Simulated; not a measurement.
## How the conductance of W/GaN/HfC changes with thickness

Aim: the conductance of W/GaN/HfC junctions as the barrier thickens. The lower electrode is W bcc(001), the upper one HfC rock salt(001); the barrier is GaN zinc blende(001) (Ga and Ga faces). In the first transport cell, after relaxation, the nearest pair of electrode and barrier is W–Ga at 2.84 Å, at a slant, at the lower face and C–Ga at 2.35 Å, at a slant, at the upper one. All share a net of side 3.17 Å, which strains the lower electrode by +0.0 %, the upper one by -3.6 % and the barrier by -1.5 %, against typed lattice constants near PBE's. The first steps treat the bulk electrodes alone.

Calculated with an electronic-structure code; PBE DFT, plane waves, PAW files, in the first sound run; inputs show where later runs differ.

### 1. The starting structure

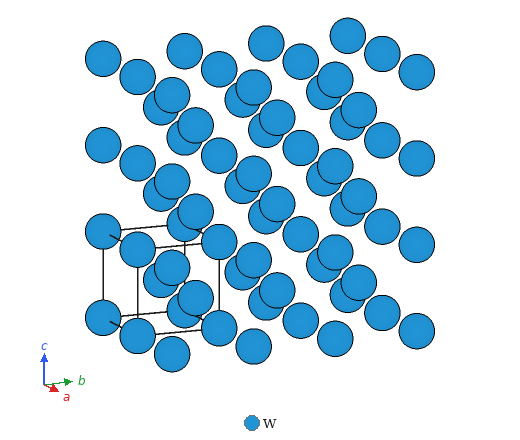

The starting structure, seen slightly off an axis (tungsten blue). 2×3×3 cells are drawn. Some periodic images of atoms are drawn too.

Coordinates:

```cif
data_structure
_symmetry_space_group_name_H-M 'P 1'
_symmetry_Int_Tables_number 1
_cell_length_a 3.1700
_cell_length_b 3.1700
_cell_length_c 3.1700
_cell_angle_alpha 90.000
_cell_angle_beta 90.000
_cell_angle_gamma 90.000
_cell_volume 31.86
loop_
_atom_site_label
_atom_site_type_symbol
_atom_site_fract_x
_atom_site_fract_y
_atom_site_fract_z
_atom_site_occupancy
W1 W 0.00000 0.00000 0.00000 1
W2 W 0.50000 0.50000 0.50000 1
```

### 2. Layer spacing of the electrode, 2 atoms, electrode W bcc(001)

The electrode is held to the junction's net and relaxed along the normal; its spacing is used for the ideal lead layers.

The input, input.yaml:

```yaml
crystal:
  lattice:
    - [3.17, 0.0, 0.0]
    - [0.0, 3.17, 0.0]
    - [0.0, 0.0, 3.17]
  atoms:
    - { symbol: W, position: [0.0, 0.0, 0.0] }
    - { symbol: W, position: [0.5, 0.5, 0.5] }
kpoints:
  mp_grid: { grid: [10, 10, 10] }
scf:
  occupations: { method: fermi_dirac, width: 0.1 }
  max_iter: 150
hamiltonian:
  xc: pbe
relax:
  f_tol: 0.01
  max_steps: 40
  cell: { fix: [a, b, angles] }
```

The run is started by

```console
dft run input.yaml --threads 4 --pin off --max-ram 10240MiB --backend cpu --events-out ev --progress --plain --runs-dir out
```

Numbers of over 12 decimals in the logs are rounded to 6 here.

Log:

```text
Warning: crystal.symmetry: narrowed to the stabiliser of the fixed cell quantities (relax.cell.fix) — unitary ops 96 → 32. The narrowing is safe, since a smaller group never makes results wrong: the run goes on under it, on as many k-points as the starting group would need, or more. Excluded: 64 operations that would move a fixed cell quantity at a test strain (relax.cell.fix fixes a, b, alpha, beta, gamma). The cell can leave their symmetry as it relaxes.
Engine: dft, aarch64-unknown-linux-gnu
Pseudopotentials: kind: paw
Pseudopotential: W, paw, valence charge 14, recommended cutoff 420 eV (normal), W.paw
Functional definition: PBE
  parameter kappa = 0.804
  parameter beta = 0.066725
  exchange = pbe_x(kappa = kappa, mu = beta*pi^2/3)
  correlation = pbe_c(beta = beta)
Crystal: 2 atoms, lattice volume = 31.855 Å³
Basis set: ecut = 420 eV, 619 PW (Γ), exchange–correlation on 48×48×48 points (8 copies of the dense FFT grid, shifted against one another)
Bands: 18, of which v1, the nominal top of the filled ones, is band 14 counted from 1 (13 counted from 0)
Symmetry: 32 space group operations
k-points: 126 of 1000
Non-local potential: W, projectors of the file, l = 0: 3, l = 1: 2, l = 2: 2, l = 3: 1
PAW form: soft (Blöchl's): semilocal exchange-correlation on the pseudo side does not see the compensation charge
PAW one-centre angular grid: W, 590 points (default); XC on 64 Gauss nodes
Initial density: superposition of atomic densities (neutral atoms: chi_scale 0, normalization atom), corrected by the library's trained network
Initial wavefunctions: pseudopotential atomic-orbital guess
Functional: x = pbe(κ = 0.804, μ = 0.219515), c = pbe(β = 0.066725)
SCF iter   1: F=—  HF=-20769.658189 eV  |F-HF|=—  |Δ(HF+E_count)|=         —  Δρ=1.65e-3  dr2=3.03e-4  ethr=1.77e-3  ⟨swp⟩=5.0  Hψ=9307  notcnv=0
preconditioner: auto → none  [metal: Δε(μ)=0.165 eV  Ē_g=5.609 eV  σ=0.100 eV  W_gap=0.38  n_scr=6 (ndim 8)  ℏωp=22.8 eV  f_vac=0.000  D(μ)=0.81/eV (n_scr^D=6)  sad-step TF]
SCF iter   2: F=—  HF=-20769.659035 eV  |F-HF|=—  |Δ(HF+E_count)|=   8.46e-4  Δρ=1.01e-3  dr2=1.26e-4  ethr=1.08e-6  ⟨swp⟩=2.4  Hψ=5081  notcnv=0
SCF iter   3: F=—  HF=-20769.659093 eV  |F-HF|=—  |Δ(HF+E_count)|=   5.81e-5  Δρ=2.69e-4  dr2=1.21e-5  ethr=4.48e-7  ⟨swp⟩=2.0  Hψ=3899  notcnv=0
SCF iter   4: F=—  HF=-20769.659083 eV  |F-HF|=—  |Δ(HF+E_count)|=   1.02e-5  Δρ=1.07e-4  dr2=1.50e-6  ethr=4.31e-8  ⟨swp⟩=3.0  Hψ=4141  notcnv=0
iter 5 did not close the SCF: its close was put off for the readings that it lacked (scf_convergence_deferred on its scf_iter line)
SCF iter   5: F=-20769.659082 eV  HF=-20769.659082 eV  |F-HF|=1.30e-9  |Δ(HF+E_count)|=   4.22e-7  Δρ=5.40e-6  dr2=4.92e-9  ethr=5.37e-9  ⟨swp⟩=2.1  Hψ=3786  notcnv=0
SCF iter   6: F=-20769.659082 eV  HF=-20769.659082 eV  |F-HF|=2.55e-10  |Δ(HF+E_count)|=  1.56e-10  Δρ=1.63e-6  dr2=3.26e-10  ethr=1.76e-11  ⟨swp⟩=1.7  Hψ=6970  notcnv=0
SCF 1 converged in 6 iterations: F = -20769.659082 eV  dr2 = 3.26e-10
  greatest PAW one-centre occupation: 1.000 electrons in one spin orbital (limit 2), on the W atom at site 1 (counted from 0), in its partial waves of l = 0
relax step   1: F+E_penalty+E_count = -20769.65908245 eV  Δ(F+E_penalty+E_count) = +0.000e0 eV  max|allowed force component| = 8.875e-30 eV/Å  Δτ_max = 0.0000 Å  P = +4.091 GPa  Ω = 31.855 Å³  fix = [a, b, alpha, beta, gamma]  reactions: a +4.091, b +4.091 GPa  (6 SCF iters, dr2 threshold 1.00e-7 eV, accepted)
Crystal: 2 atoms, lattice volume = 32.844 Å³
Basis set: ecut = 420 eV, 643 PW (Γ), exchange–correlation on 48×48×48 points (8 copies of the dense FFT grid, shifted against one another)
Initial density: handed on by an earlier stage of this run
Initial wavefunctions: those handed on with the density
iter 1 solved again at ethr=4.33e-6 eV; its pass at ethr=3.10e-3 eV (dr2=1.21e-3 eV) is discarded
SCF iter   1: F=—  HF=-20769.634556 eV  |F-HF|=—  |Δ(HF+E_count)|=         —  Δρ=3.27e-3  dr2=1.28e-3  ethr=4.33e-6  ⟨swp⟩=2.6  Hψ=14407  notcnv=0
preconditioner: auto → none  [metal: Δε(μ)=0.021 eV  Ē_g=5.422 eV  σ=0.100 eV  W_gap=0.05  n_scr=6 (ndim 8)  ℏωp=22.4 eV  f_vac=0.000  D(μ)=0.90/eV (n_scr^D=6)]
SCF iter   2: F=—  HF=-20769.634516 eV  |F-HF|=—  |Δ(HF+E_count)|=   3.99e-5  Δρ=1.55e-3  dr2=2.61e-4  ethr=4.33e-6  ⟨swp⟩=1.0  Hψ=2270  notcnv=0
SCF iter   3: F=—  HF=-20769.634553 eV  |F-HF|=—  |Δ(HF+E_count)|=   3.77e-5  Δρ=1.40e-4  dr2=2.20e-6  ethr=9.33e-7  ⟨swp⟩=1.0  Hψ=2270  notcnv=0
SCF iter   4: F=—  HF=-20769.634553 eV  |F-HF|=—  |Δ(HF+E_count)|=   5.63e-7  Δρ=1.26e-5  dr2=3.06e-8  ethr=7.87e-9  ⟨swp⟩=2.7  Hψ=3701  notcnv=0
iter 5 did not close the SCF: its close was put off for the readings that it lacked (scf_convergence_deferred on its scf_iter line)
SCF iter   5: F=-20769.634553 eV  HF=-20769.634553 eV  |F-HF|=7.02e-10  |Δ(HF+E_count)|=   8.73e-9  Δρ=4.30e-6  dr2=1.39e-9  ethr=1.09e-10  ⟨swp⟩=2.0  Hψ=3825  notcnv=0
SCF iter   6: F=-20769.634553 eV  HF=-20769.634553 eV  |F-HF|=1.82e-11  |Δ(HF+E_count)|=  7.46e-10  Δρ=5.54e-7  dr2=2.42e-11  ethr=4.98e-12  ⟨swp⟩=1.1  Hψ=5207  notcnv=0
SCF 2 converged in 6 iterations: F = -20769.634553 eV  dr2 = 2.42e-11
relax step   2: F+E_penalty+E_count = -20769.63455280 eV  Δ(F+E_penalty+E_count) = +2.453e-2 eV  max|allowed force component| = 1.578e-30 eV/Å  Δτ_max = 0.0000 Å  P = -4.963 GPa  Ω = 32.844 Å³  energy of the carried Pulay correction = -4.625e-4 eV  fix = [a, b, alpha, beta, gamma]  (6 SCF iters, dr2 threshold 2.00e-7 eV, rejected (line search))
Crystal: 2 atoms, lattice volume = 32.119 Å³
iter 1 solved again at ethr=2.24e-6 eV; its pass at ethr=3.10e-3 eV (dr2=6.28e-4 eV) is discarded
SCF iter   1: F=—  HF=-20769.661980 eV  |F-HF|=—  |Δ(HF+E_count)|=         —  Δρ=2.39e-3  dr2=6.54e-4  ethr=2.24e-6  ⟨swp⟩=2.5  Hψ=14236  notcnv=0
preconditioner: auto → none  [metal: Δε(μ)=0.132 eV  Ē_g=5.560 eV  σ=0.100 eV  W_gap=0.31  n_scr=6 (ndim 8)  ℏωp=22.7 eV  f_vac=0.000  D(μ)=0.81/eV (n_scr^D=6)]
SCF iter   2: F=—  HF=-20769.661961 eV  |F-HF|=—  |Δ(HF+E_count)|=   1.88e-5  Δρ=1.14e-3  dr2=1.35e-4  ethr=2.24e-6  ⟨swp⟩=1.0  Hψ=2270  notcnv=0
SCF iter   3: F=—  HF=-20769.661980 eV  |F-HF|=—  |Δ(HF+E_count)|=   1.92e-5  Δρ=9.92e-5  dr2=1.05e-6  ethr=4.80e-7  ⟨swp⟩=1.0  Hψ=2270  notcnv=0
SCF iter   4: F=—  HF=-20769.661979 eV  |F-HF|=—  |Δ(HF+E_count)|=   1.59e-6  Δρ=9.46e-6  dr2=1.46e-8  ethr=3.74e-9  ⟨swp⟩=2.6  Hψ=3736  notcnv=0
SCF iter   5: F=—  HF=-20769.661979 eV  |F-HF|=—  |Δ(HF+E_count)|=   3.00e-9  Δρ=3.26e-6  dr2=7.42e-10  ethr=5.21e-11  ⟨swp⟩=2.0  Hψ=3839  notcnv=0
SCF iter   6: F=-20769.661979 eV  HF=-20769.661979 eV  |F-HF|=7.28e-12  |Δ(HF+E_count)|=  4.40e-10  Δρ=3.38e-7  dr2=8.27e-12  ethr=1.00e-12  ⟨swp⟩=5.0  Hψ=10901  notcnv=0
SCF 3 converged in 6 iterations: F = -20769.661979 eV  dr2 = 8.27e-12
relax step   3: F+E_penalty+E_count = -20769.66197866 eV  Δ(F+E_penalty+E_count) = -2.896e-3 eV  max|allowed force component| = 1.972e-31 eV/Å  Δτ_max = 0.0000 Å  P = +1.497 GPa  Ω = 32.119 Å³  energy of the carried Pulay correction = -1.248e-4 eV  fix = [a, b, alpha, beta, gamma]  reactions: a +2.435, b +2.435 GPa  (6 SCF iters, accepted)
[...]
relax step   4: F+E_penalty+E_count = -20769.66201674 eV  Δ(F+E_penalty+E_count) = -3.808e-5 eV  max|allowed force component| = 3.796e-30 eV/Å  Δτ_max = 0.0000 Å  P = +1.718 GPa  Ω = 32.096 Å³  energy of the carried Pulay correction = -1.140e-4 eV  fix = [a, b, alpha, beta, gamma]  reactions: a +2.577, b +2.577 GPa  (6 SCF iters, dr2 threshold 2.00e-7 eV, accepted)
Initial wavefunctions: pseudopotential atomic-orbital guess (no wavefunctions were taken with the density)
iter 1 solved again at ethr=1.40e-8 eV; its pass at ethr=3.10e-3 eV (dr2=3.92e-6 eV) is discarded
SCF iter   1: F=—  HF=-20769.662138 eV  |F-HF|=—  |Δ(HF+E_count)|=         —  Δρ=2.64e-5  dr2=3.15e-8  ethr=1.40e-8  ⟨swp⟩=3.8  Hψ=16789  notcnv=0
SCF iter   2: F=—  HF=-20769.662135 eV  |F-HF|=—  |Δ(HF+E_count)|=   3.38e-6  Δρ=1.30e-5  dr2=6.95e-9  ethr=1.12e-10  ⟨swp⟩=2.9  Hψ=4211  notcnv=0
SCF iter   3: F=—  HF=-20769.662135 eV  |F-HF|=—  |Δ(HF+E_count)|=   4.70e-9  Δρ=8.39e-7  dr2=7.43e-11  ethr=2.48e-11  ⟨swp⟩=2.9  Hψ=4159  notcnv=0
iter 4 did not close the SCF: its close was put off for the readings that it lacked (scf_convergence_deferred on its scf_iter line)
SCF iter   4: F=-20769.662135 eV  HF=-20769.662135 eV  |F-HF|=3.64e-12  |Δ(HF+E_count)|=  3.64e-11  Δρ=1.92e-7  dr2=3.08e-12  ethr=1.00e-12  ⟨swp⟩=1.5  Hψ=2777  notcnv=0
iter 5 did not close the SCF: its close was put off for the readings that it lacked (scf_convergence_deferred on its scf_iter line)
SCF iter   5: F=-20769.662135 eV  HF=-20769.662135 eV  |F-HF|=3.64e-12  |Δ(HF+E_count)|=  3.64e-12  Δρ=2.84e-8  dr2=9.25e-14  ethr=1.00e-12  ⟨swp⟩=1.0  Hψ=2268  notcnv=0
iter 6 did not close the SCF: its close was put off for the readings that it lacked (scf_convergence_deferred on its scf_iter line)
SCF iter   6: F=-20769.662135 eV  HF=-20769.662135 eV  |F-HF|=7.28e-12  |Δ(HF+E_count)|=  3.64e-12  Δρ=3.89e-9  dr2=1.45e-15  ethr=1.00e-12  ⟨swp⟩=1.0  Hψ=2268  notcnv=0
iter 7 did not close the SCF: its close was put off for the readings that it lacked (scf_convergence_deferred on its scf_iter line)
SCF iter   7: F=-20769.662135 eV  HF=-20769.662135 eV  |F-HF|=1.09e-11  |Δ(HF+E_count)|=  1.09e-11  Δρ=5.91e-10  dr2=1.16e-16  ethr=1.00e-12  ⟨swp⟩=1.0  Hψ=2268  notcnv=0
SCF iter   8: F=-20769.662135 eV  HF=-20769.662135 eV  |F-HF|=3.64e-12  |Δ(HF+E_count)|=  1.82e-11  Δρ=8.17e-11  dr2=1.59e-18  ethr=1.00e-12  ⟨swp⟩=2.2  Hψ=5729  notcnv=0
SCF 5 converged in 8 iterations: F = -20769.662135 eV  dr2 = 1.59e-18
relax step   5: F+E_penalty+E_count = -20769.66213493 eV  Δ(F+E_penalty+E_count) = -1.182e-4 eV  max|allowed force component| = 1.578e-30 eV/Å  Δτ_max = 0.0000 Å  P = +1.717 GPa  Ω = 32.096 Å³  fix = [a, b, alpha, beta, gamma]  reactions: a +2.576, b +2.576 GPa  stress off target by 3.58e-4 GPa on what of the cell is left free  SCF on the basis re-selected at this cell (its energy is not comparable with the rows above)  (8 SCF iters)
basis re-selected at this cell: Δ(F+E_penalty+E_count) = -1.182e-4 eV, ΔP = -0.001 GPa vs the last step (what re-selecting the basis moved, of the pressure what is left beyond the Pulay correction that the steps carried, after the strain that the cell walked since its last selection, with what the two solves' SCF thresholds leave and, on support functions, any second-order correction that the steps lacked; it is no m [...]
SCF converged after 8 iterations
Free energy (F): -20769.662135 eV
Harris-Foulkes:  -20769.662135 eV  (|F-HF|=3.64e-12)
Internal energy: -20769.634300 eV  (E = F + TS)
E sigma→0 (E₀):  -20769.648217 eV
Entropy (-TS):   -0.027835 eV (-13.917 meV/atom)
Fermi energy:    22.295164 eV
--- Per-component energies (eV) ---
  E_band       = -171.309411
  E_kinetic    = 899.528471
  E_local      = -1214.069933  (includes V_loc(G=0)·N_el)
  E_nonlocal   = 0.543098
  E_hartree    = 434.996127
  E_xc         = -533.852014
  E_vxc        = -477.538395  (∫ρ·V_xc dr)
  E_paw        = -17124.812304  (= ΣΔE_a)
  E_vpaw       = -249.764784  (= ΣTr[D̂ρ^β])
  E_aug_tail   = -0.000123  (compensation charges beyond the density's cutoff)
  E_ewald      = -3231.967623
  E_smearing   = -0.027835  (= −TS)
  E_closure    = 0.000000  (closes the sum)
  Σ components = -20769.662135   (vs F -20769.662135, Δ=0.00e0)
--- Forces (eV/Å), atoms counted from 1 ---
  atom   1  W      0.00000000     0.00000000     0.00000000
  atom   2  W      0.00000000     0.00000000    -0.00000000
  max |Σ_I F_I| component: 1.38e-29 eV/Å
--- Stress (GPa, compression-positive) ---
        2.575542       0.000000       0.000000
        0.000000       2.575542       0.000000
        0.000000       0.000000      -0.000358
  P = ⅓ Tr σ = 1.7169 GPa (17.169 kbar)
--- Relaxed structure (4 steps of the walk, 3 accepted, 1 SCFs on fresh bases) ---
  F+E_penalty+E_count = -20769.66213493 eV   max|allowed force component| = 1.578e-30 eV/Å   (the final SCF, on the basis selected at the relaxed cell)
  cell:  # Å, volume = 32.0960 Å³
    - [3.17, 0, 0.0]
    - [0, 3.17, 0.0]
    - [0.0, 0.0, 3.193983]
  atoms:
    - { symbol: W, position: [0.0, 0.0, 0.0] }
    - { symbol: W, position: [0.5, 0.5, 0.500000] }
```

Run time: 4.1 s. Hardware: 4 threads of Arm Neoverse V2, shared host; peak memory 0.36 GiB.

Relaxation path:

| step | energy less that of the first step (eV) | largest force component (eV/Å) | pressure (GPa) | volume (Å³) |
| --- | --- | --- | --- | --- |
| 1 | 0.0000 | 0.0000 | 4.09 | 31.86 |
| 2 | 0.0245 | 0.0000 | -4.96 | 32.84 |
| 3 | -0.0029 | 0.0000 | 1.50 | 32.12 |
| 4 | -0.0029 | 0.0000 | 1.72 | 32.10 |
| 5* | -0.0031 | 0.0000 | 1.72 | 32.10 |

Relaxation steps marked * repeat the geometry before them on a plane-wave basis chosen anew for their cell, so energy and pressure can jump there. Relaxation step 2 was tried and not accepted.

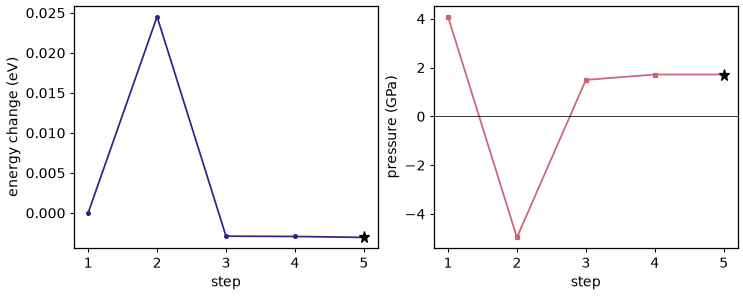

Energy and pressure along the relaxation. Stars mark steps on a basis chosen anew.

| cell as run | before | after | change |
| --- | --- | --- | --- |
| a (Å) | 3.170 | 3.170 | +0.0 % |
| b (Å) | 3.170 | 3.170 | +0.0 % |
| c (Å) | 3.170 | 3.194 | +0.8 % |
| volume (Å³/atom) | 15.93 | 16.05 | +0.8 % |

The relaxed structure:

```xyz
2
Lattice="3.1700 0.0000 0.0000 0.0000 3.1700 0.0000 0.0000 0.0000 3.1940" Properties=species:S:1:pos:R:3 pbc="T T T"
W     0.0000    0.0000    0.0000
W     1.5850    1.5850    1.5970
```

Numbers from this step:

```
free energy  : -20769.6621 eV
Fermi energy : 22.30 eV
pressure     : 1.717 GPa
```

The cell grew by 0.8 % in volume.

[end of part 1 of 6]

[Logs are printed without paths, hosts, clocks, repeated set-up lines and the standing remarks that a program may print on its own settings, such as how far it seeks lower states.]

[Hosts, paths, dates, database ids (printed as entryN), source tags and the programs' standing remarks are cut or masked in the printed files.]
